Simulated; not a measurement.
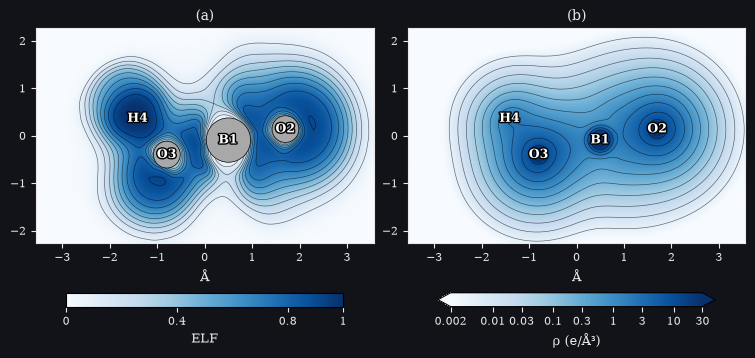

Figure 1: BHO₂ (SMILES O=BO). (a) ELF; (b) electron density on the molecular plane. Grey discs cover the atomic cores in the ELF map.

Geometry: BLYP-D3(BJ)/def2-SVP.

The calculation used isolated molecule in a Gaussian basis; Kohn-Sham density functional theory, functional PBE0.

### Interpret the plot.

The plane passes through B, O and H nuclei.
B–O (1.22 Å): ρ at the midpoint is about 2.9 e/Å³; the ELF peaks at about 0.85 between the atoms; a short, strongly polar bond.
O–H (0.98 Å): ρ is about 3.7 e/Å³ halfway; the ELF climbs to about 1 towards the hydrogen, as it does in any bond to H (an ordinary covalent bond to hydrogen).
B–O (1.33 Å): the density is about 2.2 e/Å³ at the midpoint; the ELF peaks at about 0.90 between the atoms: a polar covalent bond.
The ELF also peaks beside O3 and O2, away from the bonds: lone-pair regions.

Cost: the run behind this (4 atoms in its input) needed 2 s (wall time) on one thread of Arm Neoverse V1. Launch command: `dft run input.yaml --threads 1 --pin off --max-ram 2610MiB --events-out events.jsonl --progress --plain --runs-dir runs`. The host was shared, and the program was a development build.
